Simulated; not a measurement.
# Na on Rh(110): change of the work function

Aim: the work function of Rh(110) at several coverages of Na (hollow site), and the dipole that each adsorbate carries.

Method: plane-wave DFT, PBE, built-in PAW.

## (1) The structure

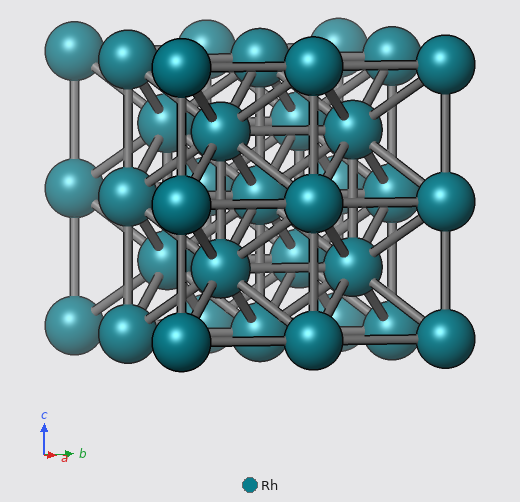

The cell as given, from the side, with the c axis up (rhodium blue). 2×2×1 cells are drawn. Some periodic images of atoms are drawn too.

The cell holds 5 atoms: 5 Rh. Its edges and angles: a = 3.800 Å, b = 2.687 Å, c = 23.374 Å, α = 90.0°, β = 90.0°, γ = 90.0°. Vacuum lies along c.

Coordinates:

```cif
data_structure
_symmetry_space_group_name_H-M 'P 1'
_symmetry_Int_Tables_number 1
_cell_length_a 3.8000
_cell_length_b 2.6870
_cell_length_c 23.3740
_cell_angle_alpha 90.000
_cell_angle_beta 90.000
_cell_angle_gamma 90.000
_cell_volume 238.66
loop_
_atom_site_label
_atom_site_type_symbol
_atom_site_fract_x
_atom_site_fract_y
_atom_site_fract_z
_atom_site_occupancy
Rh1 Rh 0.00000 0.00000 0.38504 1
Rh2 Rh 0.50000 0.50000 0.44252 1
Rh3 Rh 0.00000 0.00000 0.50000 1
Rh4 Rh 0.50000 0.50000 0.55748 1
Rh5 Rh 0.00000 0.00000 0.61496 1
```

## (2) The clean slab

The bare slab comes first, as the zero from which every change is counted. The two lowest layers are held at bulk places and the upper ones relax. The dipole correction removes the false field that a one-sided slab makes across the periodic vacuum, so each face gets a flat vacuum level of its own.

Contents of input.yaml:

```yaml
crystal:
  lattice:
    - [3.8, 0.0, 0.0]
    - [0.0, 2.6870057685, 0.0]
    - [0.0, 0.0, 23.374011537]
  atoms:
    - { symbol: Rh, position: [0.0, 0.0, 0.3850430204] }
    - { symbol: Rh, position: [0.5, 0.5, 0.4425215102] }
    - { symbol: Rh, position: [0.0, 0.0, 0.5] }
    - { symbol: Rh, position: [0.5, 0.5, 0.5574784898] }
    - { symbol: Rh, position: [0.0, 0.0, 0.6149569796] }
kpoints:
  mp_grid: { grid: [8, 11, 1] }
hamiltonian:
  xc: pbe
scf:
  occupations: { method: fermi_dirac, width: 0.1 }
  convergence: { dr2_threshold: 1.0e-08 }
efield:
  axis: 3
  dipole_correction: true
  ramp_position: 0.97
  ramp_width: 0.06
relax:
  f_tol: 0.02
  max_steps: 60
  constraints: [{ sites: [0, 1] }]
output:
  write_potential: true
  write_density: true
  volumetric_format: npy
```

On the command line:

```sh
> dft run input.yaml --threads 8 --pin off --max-ram 12288MiB --backend cpu --events-out ev --progress --plain --runs-dir out
```

Numbers of over 12 decimals in the logs are rounded to 6 here.

The log of the run:

```text
Engine: dft, aarch64-unknown-linux-gnu
Pseudopotentials: kind: paw
Pseudopotential: Rh, paw, valence charge 17, recommended cutoff 420 eV (normal), Rh.paw
Functional definition: PBE
  parameter kappa = 0.804
  parameter beta = 0.066725
  exchange = pbe_x(kappa = kappa, mu = beta*pi^2/3)
  correlation = pbe_c(beta = beta)
Crystal: 5 atoms, lattice volume = 238.663 Å³
Basis set: ecut = 420 eV, 4699 PW (Γ), exchange–correlation on 54×36×320 points (8 copies of the dense FFT grid, shifted against one another)
Bands: 51, of which v1, the nominal top of the filled ones, is band 43 counted from 1 (42 counted from 0)
Symmetry: 4 space group operations
k-points: 30 of 88
Non-local potential: Rh, projectors of the file, l = 0: 3, l = 1: 2, l = 2: 2, l = 3: 1
PAW form: soft (Blöchl's): semilocal exchange-correlation on the pseudo side does not see the compensation charge
PAW one-centre angular grid: Rh, 590 points (default); XC on 64 Gauss nodes
Initial density: superposition of atomic densities (neutral atoms: chi_scale 0, normalization atom), corrected by the library's trained network
Initial wavefunctions: pseudopotential atomic-orbital guess
Functional: x = pbe(κ = 0.804, μ = 0.219515), c = pbe(β = 0.066725)
SCF iter   1: F=—  HF=-32011.392462 eV  |F-HF|=—  |Δ(HF+E_count)|=         —  Δρ=6.19e-3  dr2=8.18e-2  ethr=1.77e-3  p=0.000 e·Å  D=4.28e-14 V/Å  ΔV_dip=-0.00 eV  dr2_dipole=2.13e-7  V_vac-E_F(+/−)=4.40/4.40 eV  ⟨swp⟩=8.5  Hψ=6840  notcnv=0
efield: sawtooth ramp at fractional position 0.9700 (set: `efield.ramp_position`, or a place that a band, a saddle search or an elastic batch's reference lends), width 0.0600; the density the first Hamiltonian is built on has a dipole p = 0.000 e·Å; the dipole correction subtracts the counter field D = 4.28e-14 V/Å, which shifts the + side's vacuum level by -0.00 eV against the − side's; the planar-averaged density in the ramp window peaks in size at 1.2e-5 e/Å³
preconditioner: auto → LDOS  [metal: Δε(μ)=0.007 eV  Ē_g=4.968 eV  σ=0.100 eV  W_gap=0.02  n_scr=38 (ndim 8)  ℏωp=16.1 eV  f_vac=0.635  D(μ)=9.37/eV (n_scr^D=66)  β→1.0]
SCF iter   2: F=—  HF=-32011.395014 eV  |F-HF|=—  |Δ(HF+E_count)|=   2.55e-3  Δρ=3.63e-3  dr2=2.13e-2  ethr=9.62e-5  p=-0.000 e·Å  D=-1.35e-6 V/Å  ΔV_dip=0.00 eV  dr2_dipole=1.69e-7  V_vac-E_F(+/−)=4.59/4.59 eV  ⟨swp⟩=2.5  Hψ=2964  notcnv=0  defer=3
SCF iter   3: F=—  HF=-32011.391394 eV  |F-HF|=—  |Δ(HF+E_count)|=   3.62e-3  Δρ=1.38e-3  dr2=4.80e-3  ethr=2.50e-5  p=-0.000 e·Å  D=-8.96e-7 V/Å  ΔV_dip=0.00 eV  dr2_dipole=3.35e-8  V_vac-E_F(+/−)=4.55/4.55 eV  ⟨swp⟩=2.2  Hψ=2563  notcnv=0  defer=3
SCF iter   4: F=—  HF=-32011.390764 eV  |F-HF|=—  |Δ(HF+E_count)|=   6.30e-4  Δρ=5.25e-4  dr2=7.09e-4  ethr=5.64e-6  p=-0.000 e·Å  D=-6.91e-7 V/Å  ΔV_dip=0.00 eV  dr2_dipole=6.20e-9  V_vac-E_F(+/−)=4.57/4.57 eV  ⟨swp⟩=2.1  Hψ=2241  notcnv=0  defer=3
SCF iter   5: F=—  HF=-32011.390753 eV  |F-HF|=—  |Δ(HF+E_count)|=   1.10e-5  Δρ=1.83e-4  dr2=1.38e-4  ethr=8.34e-7  p=-0.000 e·Å  D=-5.26e-7 V/Å  ΔV_dip=0.00 eV  dr2_dipole=1.45e-9  V_vac-E_F(+/−)=4.57/4.57 eV  ⟨swp⟩=1.9  Hψ=1888  notcnv=0  defer=3
SCF iter   6: F=—  HF=-32011.390780 eV  |F-HF|=—  |Δ(HF+E_count)|=   2.71e-5  Δρ=5.25e-5  dr2=1.76e-5  ethr=1.62e-7  p=-0.000 e·Å  D=-3.00e-7 V/Å  ΔV_dip=0.00 eV  dr2_dipole=1.22e-11  V_vac-E_F(+/−)=4.57/4.57 eV  ⟨swp⟩=1.8  Hψ=1895  notcnv=0  defer=3
SCF iter   7: F=—  HF=-32011.390629 eV  |F-HF|=—  |Δ(HF+E_count)|=   1.52e-4  Δρ=1.78e-5  dr2=1.14e-6  ethr=2.07e-8  p=-0.000 e·Å  D=-1.04e-7 V/Å  ΔV_dip=0.00 eV  dr2_dipole=4.51e-11  V_vac-E_F(+/−)=4.57/4.57 eV  ⟨swp⟩=1.8  Hψ=1927  notcnv=0  defer=3
SCF iter   8: F=—  HF=-32011.390470 eV  |F-HF|=—  |Δ(HF+E_count)|=   1.59e-4  Δρ=4.30e-6  dr2=5.88e-8  ethr=1.35e-9  p=-0.000 e·Å  D=-1.52e-8 V/Å  ΔV_dip=0.00 eV  dr2_dipole=2.36e-11  V_vac-E_F(+/−)=4.57/4.57 eV  ⟨swp⟩=2.1  Hψ=2305  notcnv=0  defer=3
SCF iter   9: F=-32011.390470 eV  HF=-32011.390470 eV  |F-HF|=3.91e-8  |Δ(HF+E_count)|=   2.78e-7  Δρ=1.28e-6  dr2=2.55e-9  ethr=1.18e-11  p=0.000 e·Å  D=3.32e-9 V/Å  ΔV_dip=-0.00 eV  dr2_dipole=2.28e-12  V_vac-E_F(+/−)=4.57/4.57 eV  ⟨swp⟩=10.2  Hψ=11431  notcnv=0
SCF 1 converged in 9 iterations: F = -32011.390470 eV  dr2 = 2.55e-9
  greatest PAW one-centre occupation: 1.000 electrons in one spin orbital (limit 2), on the Rh atom at site 2 (counted from 0), in its partial waves of l = 0
relax step   1: F+E_penalty+E_count = -32011.39047028 eV  Δ(F+E_penalty+E_count) = +0.000e0 eV  max|allowed force component| = 8.826e-1 eV/Å  Δτ_max = 0.0000 Å  (9 SCF iters, accepted)
Initial density: handed on by an earlier stage of this run
Initial wavefunctions: those handed on with the density
iter 1 solved again at ethr=2.92e-3 eV; its pass at ethr=3.10e-3 eV (dr2=2.48e0 eV) is discarded
SCF iter   1: F=—  HF=-32011.494470 eV  |F-HF|=—  |Δ(HF+E_count)|=         —  Δρ=1.52e-2  dr2=2.21e0  ethr=2.92e-3  p=-0.000 e·Å  D=-7.09e-7 V/Å  ΔV_dip=0.00 eV  dr2_dipole=5.29e-1  V_vac-E_F(+/−)=4.54/4.54 eV  ⟨swp⟩=1.0  Hψ=5241  notcnv=0  defer=3
efield: sawtooth ramp at fractional position 0.9700 (set: `efield.ramp_position`, or a place that a band, a saddle search or an elastic batch's reference lends), width 0.0600; the density the first Hamiltonian is built on has a dipole p = -0.000 e·Å; the dipole correction subtracts the counter field D = -7.09e-7 V/Å, which shifts the + side's vacuum level by +0.00 eV against the − side's; the planar-averaged density in the ramp window peaks in size at 6.3e-6 e/Å³
preconditioner: auto → LDOS  [metal: Δε(μ)=0.013 eV  Ē_g=5.089 eV  σ=0.100 eV  W_gap=0.03  n_scr=38 (ndim 8)  ℏωp=16.1 eV  f_vac=0.642  D(μ)=9.38/eV (n_scr^D=66)  β→1.0]
SCF iter   2: F=—  HF=-32011.434867 eV  |F-HF|=—  |Δ(HF+E_count)|=   5.96e-2  Δρ=5.67e-3  dr2=4.59e-2  ethr=2.60e-3  p=0.003 e·Å  D=2.31e-3 V/Å  ΔV_dip=-0.05 eV  dr2_dipole=5.64e-4  V_vac-E_F(+/−)=4.54/4.59 eV  ⟨swp⟩=2.6  Hψ=1883  notcnv=0  defer=3
SCF iter   3: F=—  HF=-32011.448918 eV  |F-HF|=—  |Δ(HF+E_count)|=   1.41e-2  Δρ=3.17e-3  dr2=3.09e-2  ethr=5.40e-5  p=0.004 e·Å  D=3.39e-3 V/Å  ΔV_dip=-0.08 eV  dr2_dipole=1.32e-3  V_vac-E_F(+/−)=4.49/4.57 eV  ⟨swp⟩=3.0  Hψ=3105  notcnv=0  defer=3
SCF iter   4: F=—  HF=-32011.447297 eV  |F-HF|=—  |Δ(HF+E_count)|=   1.62e-3  Δρ=1.27e-3  dr2=7.87e-3  ethr=3.63e-5  p=0.002 e·Å  D=1.77e-3 V/Å  ΔV_dip=-0.04 eV  dr2_dipole=7.72e-4  V_vac-E_F(+/−)=4.52/4.56 eV  ⟨swp⟩=1.7  Hψ=1730  notcnv=0  defer=3
[...]
SCF iter   5: F=—  HF=-32011.460234 eV  |F-HF|=—  |Δ(HF+E_count)|=   1.41e-4  Δρ=1.61e-4  dr2=1.05e-4  ethr=7.00e-7  p=-0.001 e·Å  D=-8.57e-4 V/Å  ΔV_dip=0.02 eV  dr2_dipole=3.38e-6  V_vac-E_F(+/−)=4.56/4.54 eV  ⟨swp⟩=2.2  Hψ=2240  notcnv=0  defer=3
SCF iter   6: F=—  HF=-32011.460251 eV  |F-HF|=—  |Δ(HF+E_count)|=   1.65e-5  Δρ=4.32e-5  dr2=6.71e-6  ethr=1.23e-7  p=-0.001 e·Å  D=-8.17e-4 V/Å  ΔV_dip=0.02 eV  dr2_dipole=2.45e-7  V_vac-E_F(+/−)=4.56/4.54 eV  ⟨swp⟩=2.1  Hψ=2262  notcnv=0  defer=3
SCF iter   7: F=—  HF=-32011.459952 eV  |F-HF|=—  |Δ(HF+E_count)|=   2.99e-4  Δρ=1.11e-5  dr2=4.01e-7  ethr=7.89e-9  p=-0.001 e·Å  D=-7.82e-4 V/Å  ΔV_dip=0.02 eV  dr2_dipole=3.85e-8  V_vac-E_F(+/−)=4.56/4.54 eV  ⟨swp⟩=2.0  Hψ=2138  notcnv=0  defer=3
SCF iter   8: F=—  HF=-32011.459954 eV  |F-HF|=—  |Δ(HF+E_count)|=   2.27e-6  Δρ=2.98e-6  dr2=1.78e-8  ethr=4.72e-10  p=-0.001 e·Å  D=-7.80e-4 V/Å  ΔV_dip=0.02 eV  dr2_dipole=1.47e-9  V_vac-E_F(+/−)=4.56/4.54 eV  ⟨swp⟩=2.4  Hψ=2359  notcnv=0  defer=3
SCF iter   9: F=-32011.459954 eV  HF=-32011.459954 eV  |F-HF|=1.66e-8  |Δ(HF+E_count)|=   4.27e-7  Δρ=1.02e-6  dr2=3.06e-9  ethr=1.18e-11  p=-0.001 e·Å  D=-7.77e-4 V/Å  ΔV_dip=0.02 eV  dr2_dipole=3.12e-10  V_vac-E_F(+/−)=4.56/4.54 eV  ⟨swp⟩=10.2  Hψ=11425  notcnv=0
SCF 3 converged in 9 iterations: F = -32011.459954 eV  dr2 = 3.06e-9
relax step   3: F+E_penalty+E_count = -32011.45995446 eV  Δ(F+E_penalty+E_count) = -1.293e-2 eV  max|allowed force component| = 1.278e-1 eV/Å  Δτ_max = 0.0461 Å  (9 SCF iters, accepted)
[...]
relax step   4: F+E_penalty+E_count = -32011.46071463 eV  Δ(F+E_penalty+E_count) = -7.602e-4 eV  max|allowed force component| = 2.234e-2 eV/Å  Δτ_max = 0.0106 Å  (7 SCF iters, accepted)
SCF iter   1: F=—  HF=-32011.461074 eV  |F-HF|=—  |Δ(HF+E_count)|=         —  Δρ=2.88e-4  dr2=4.25e-4  ethr=6.88e-7  p=-0.002 e·Å  D=-1.67e-3 V/Å  ΔV_dip=0.04 eV  dr2_dipole=8.11e-5  V_vac-E_F(+/−)=4.57/4.53 eV  ⟨swp⟩=2.9  Hψ=2870  notcnv=0  defer=3
efield: sawtooth ramp at fractional position 0.9700 (set: `efield.ramp_position`, or a place that a band, a saddle search or an elastic batch's reference lends), width 0.0600; the density the first Hamiltonian is built on has a dipole p = -0.002 e·Å; the dipole correction subtracts the counter field D = -1.67e-3 V/Å, which shifts the + side's vacuum level by +0.04 eV against the − side's; the planar-averaged density in the ramp window peaks in size at 2.2e-6 e/Å³
preconditioner: auto → LDOS  [metal: Δε(μ)=0.008 eV  Ē_g=5.046 eV  σ=0.100 eV  W_gap=0.02  n_scr=38 (ndim 8)  ℏωp=16.1 eV  f_vac=0.639  D(μ)=9.44/eV (n_scr^D=66)  β→1.0]
SCF iter   2: F=—  HF=-32011.461049 eV  |F-HF|=—  |Δ(HF+E_count)|=   2.53e-5  Δρ=1.12e-4  dr2=2.41e-5  ethr=4.99e-7  p=-0.003 e·Å  D=-1.93e-3 V/Å  ΔV_dip=0.05 eV  dr2_dipole=2.53e-6  V_vac-E_F(+/−)=4.57/4.53 eV  ⟨swp⟩=1.6  Hψ=1840  notcnv=0  defer=3
SCF iter   3: F=—  HF=-32011.460938 eV  |F-HF|=—  |Δ(HF+E_count)|=   1.11e-4  Δρ=8.38e-5  dr2=2.05e-5  ethr=2.84e-8  p=-0.002 e·Å  D=-1.79e-3 V/Å  ΔV_dip=0.04 eV  dr2_dipole=2.37e-7  V_vac-E_F(+/−)=4.57/4.53 eV  ⟨swp⟩=3.2  Hψ=3029  notcnv=0  defer=3
SCF iter   4: F=—  HF=-32011.460928 eV  |F-HF|=—  |Δ(HF+E_count)|=   9.44e-6  Δρ=1.44e-5  dr2=6.30e-7  ethr=2.41e-8  p=-0.002 e·Å  D=-1.89e-3 V/Å  ΔV_dip=0.04 eV  dr2_dipole=2.67e-9  V_vac-E_F(+/−)=4.57/4.53 eV  ⟨swp⟩=2.0  Hψ=2076  notcnv=0  defer=3
SCF iter   5: F=—  HF=-32011.460766 eV  |F-HF|=—  |Δ(HF+E_count)|=   1.62e-4  Δρ=7.43e-6  dr2=2.22e-7  ethr=7.41e-10  p=-0.003 e·Å  D=-1.90e-3 V/Å  ΔV_dip=0.04 eV  dr2_dipole=7.42e-9  V_vac-E_F(+/−)=4.57/4.53 eV  ⟨swp⟩=2.0  Hψ=2364  notcnv=0  defer=3
SCF iter   6: F=—  HF=-32011.460767 eV  |F-HF|=—  |Δ(HF+E_count)|=   8.49e-7  Δρ=2.24e-6  dr2=2.72e-8  ethr=2.62e-10  p=-0.003 e·Å  D=-1.92e-3 V/Å  ΔV_dip=0.04 eV  dr2_dipole=7.80e-11  V_vac-E_F(+/−)=4.57/4.53 eV  ⟨swp⟩=2.4  Hψ=2182  notcnv=0  defer=3
SCF iter   7: F=-32011.460767 eV  HF=-32011.460767 eV  |F-HF|=3.94e-8  |Δ(HF+E_count)|=   1.39e-8  Δρ=8.95e-7  dr2=2.64e-9  ethr=1.18e-11  p=-0.003 e·Å  D=-1.92e-3 V/Å  ΔV_dip=0.04 eV  dr2_dipole=1.52e-10  V_vac-E_F(+/−)=4.57/4.53 eV  ⟨swp⟩=9.9  Hψ=10899  notcnv=0
SCF 5 converged in 7 iterations: F = -32011.460767 eV  dr2 = 2.64e-9
relax step   5: F+E_penalty+E_count = -32011.46076700 eV  Δ(F+E_penalty+E_count) = -5.237e-5 eV  max|allowed force component| = 3.840e-3 eV/Å  Δτ_max = 0.0029 Å  (7 SCF iters, accepted)
NSCF: frozen V_eff on 30 k-points
the band table was solved once a step of the walk had ended and its energy, with any forces and stress, was formed, with the checks that follow a solve (7726 applications of the Hamiltonian). They found nothing against the state; the energy, forces and stress were not computed again (output.eigenvalues in the input reference)
WARN: The output density's exchange-correlation potential varies sharply where the density is thin. Do not read a vacuum level from v_tot or v_xc, or from such a field of the output density. On a cell that repeats whose density bears no net charge and no dipole along the vacuum's axis use v_es (v_loc + v_h of the components); under efield.dipole_correction with no amplitude use v_es + v_field, which holds any externa [...]
SCF converged after 7 iterations
Free energy (F): -32011.460767 eV
Harris-Foulkes:  -32011.460767 eV  (|F-HF|=3.94e-8)
Internal energy: -32011.153544 eV  (E = F + TS)
E sigma→0 (E₀):  -32011.307155 eV
Entropy (-TS):   -0.307223 eV (-61.445 meV/atom)
Fermi energy:    3.200343 eV
Dipole field:    D = -0.001936 V/Å  (p = -0.002554 e·Å, saw-weighted, corrected)
Work function:   Φ+ = 4.5735 eV   Φ− = 4.5283 eV
Levels:          The Fermi level and band energies are counted from a zero that moves with the ramp; work functions are not
--- Per-component energies (eV) ---
  E_band       = -2025.954768
  E_kinetic    = 2861.758062
  E_local      = -136115.089391  (includes V_loc(G=0)·N_el)
  E_nonlocal   = 1779.725702
  E_hartree    = 66096.328153
  E_xc         = -1104.326433
  E_vxc        = -1385.595991  (∫ρ·V_xc dr)
  E_paw        = -17937.047428  (= ΣΔE_a)
  E_vpaw       = -1359.409099  (= ΣTr[D̂ρ^β])
  E_aug_tail   = 0.004308  (compensation charges beyond the density's cutoff)
  E_efield     = 0.000002  (sawtooth field / dipole correction)
  E_vefield    = -0.001664  (∫n·V_field dr)
  E_ewald      = 52407.493481
  E_smearing   = -0.307223  (= −TS)
  E_closure    = 0.000000  (closes the sum)
  Σ components = -32011.460767   (vs F -32011.460767, Δ=0.00e0)
--- Forces (eV/Å), atoms counted from 1 ---
  atom   1  Rh     0.00000000     0.00000000     0.77588039
  atom   2  Rh     0.00000000     0.00000000    -0.77524169
  atom   3  Rh     0.00000000     0.00000000    -0.00083207
  atom   4  Rh     0.00000000     0.00000000     0.00383979
  atom   5  Rh     0.00000000     0.00000000    -0.00366357
  max |Σ_I F_I| component: 1.71e-5 eV/Å
--- Band table (eV; the first three rows and the last of 30) ---
  k-point 0: bands = [... 39 lower, 2.3454, 2.5417, 2.5464, 2.7942, 3.2693, 3.5487, 3.5599, 3.7051, ... 4 higher]
  k-point 1: bands = [... 39 lower, 2.2630, 2.7128, 2.7463, 2.8016, 3.0323, 3.4064, 3.7221, 3.7844, ... 4 higher]
  k-point 2: bands = [... 39 lower, 2.6546, 2.7453, 2.7694, 2.8239, 2.9690, 3.2995, 3.6077, 4.1068, ... 4 higher]
  k-point 29: bands = [... 39 lower, 2.9099, 3.6351, 3.6827, 3.6930, 3.7835, 3.8902, 5.3587, 5.6175, ... 4 higher]
--- Relaxed structure (5 steps of the walk, 5 accepted, 0 SCFs on fresh bases) ---
  F+E_penalty+E_count = -32011.46076700 eV   max|allowed force component| = 3.840e-3 eV/Å
  atoms:
    - { symbol: Rh, position: [0.0, 0.0, 0.3850430204] }
    - { symbol: Rh, position: [0.5, 0.5, 0.442522] }
    - { symbol: Rh, position: [0.0, 0.0, 0.498607] }
    - { symbol: Rh, position: [0.5, 0.5, 0.560573] }
    - { symbol: Rh, position: [0.0, 0.0, 0.611085] }
```

Elapsed: 57 s, on 8 threads of Arm Neoverse N1, shared host; peak memory 0.89 GiB; 4.7 min of CPU time.

Step by step:

```
step  energy less that of the first step (eV)  largest force component (eV/Å)
   1                                   0.0000                          0.8826
   2                                  -0.0566                          0.4614
   3                                  -0.0695                          0.1278
   4                                  -0.0702                          0.0223
   5                                  -0.0703                          0.0038
```

The run keeps the 4 symmetry operations that it works with, so distortions that break them were not tested.

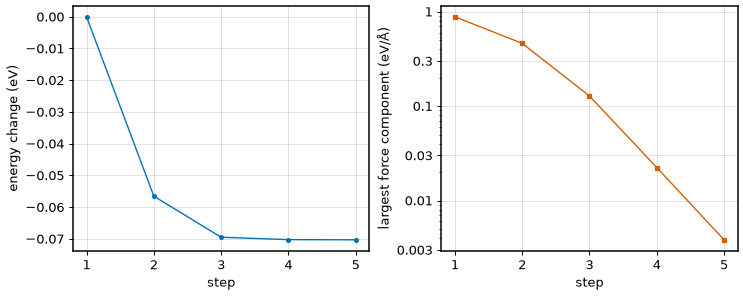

Energy and largest force along the relaxation.

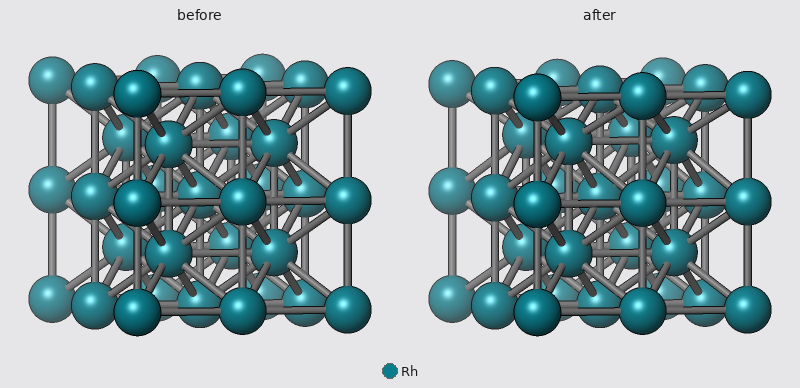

Before and after, at one scale.

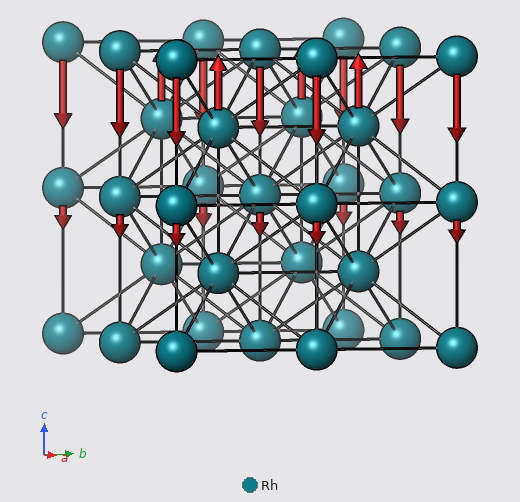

Displacements in the relaxation, exaggerated; the longest in the cell stands for 0.09 Å. 2×2×1 cells are drawn. Some periodic images of atoms are drawn too.

The atoms that moved most (Å):

| atom | dx | dy | dz | length |
| --- | --- | --- | --- | --- |
| Rh5 | 0.000 | 0.000 | -0.090 | 0.090 |
| Rh4 | 0.000 | 0.000 | 0.072 | 0.072 |
| Rh3 | 0.000 | 0.000 | -0.033 | 0.033 |

The relaxed structure:

```cif
data_structure
_symmetry_space_group_name_H-M 'P 1'
_symmetry_Int_Tables_number 1
_cell_length_a 3.8000
_cell_length_b 2.6870
_cell_length_c 23.3740
_cell_angle_alpha 90.000
_cell_angle_beta 90.000
_cell_angle_gamma 90.000
_cell_volume 238.66
loop_
_atom_site_label
_atom_site_type_symbol
_atom_site_fract_x
_atom_site_fract_y
_atom_site_fract_z
_atom_site_occupancy
Rh1 Rh 0.00000 0.00000 0.38504 1
Rh2 Rh 0.50000 0.50000 0.44252 1
Rh3 Rh 0.00000 0.00000 0.49861 1
Rh4 Rh 0.50000 0.50000 0.56057 1
Rh5 Rh 0.00000 0.00000 0.61109 1
```

This step gave:

```yaml
energy_at_zero_smearing: -32011.3072 eV
work_function_upper_face: 4.574 eV
work_function_lower_face: 4.528 eV
dipole_along_the_normal: -0.002554 e·Å
step_between_the_vacuum_levels: 0.04525 eV
```

Running mean over 1.344 Å of the planar mean; the ramp of the sawtooth is left out. Table of electron's electrostatic potential energy less the Fermi level by z:

```
z (Å)  electron's electrostatic potential energy less the Fermi level (eV)
    4                                                                 4.53
    6                                                                 4.50
    8                                                               -0.256
   10                                                                -13.0
   12                                                                -12.2
   14                                                                -14.3
   16                                                                 3.92
   18                                                                 4.57
   20                                                                 4.57
```

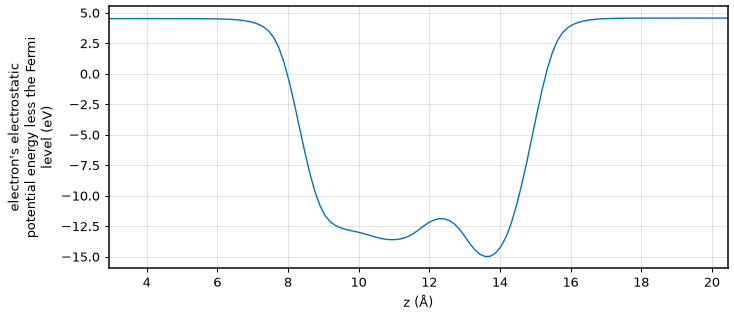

Electron's electrostatic potential energy less the Fermi level, plotted against z.

The relaxation took 5 steps and lowered the energy by 0.070 eV; the largest force on the free atoms ends at 0.0038 eV/Å.

The work function of the upper face is 4.57 eV.

[end of part 1 of 5]

[Logs are printed without paths, hosts, clocks, repeated set-up lines and the standing remarks that a program may print on its own settings, such as how far it seeks lower states.]

[Hosts, paths, dates, database ids (printed as entryN), source tags and the programs' standing remarks are cut or masked in the printed files.]

[Maps of the electrostatic potential energy from the program leave out the sawtooth potential of an applied field or a dipole correction, so their vacuum need not be flat; planar profiles and work functions include it.]
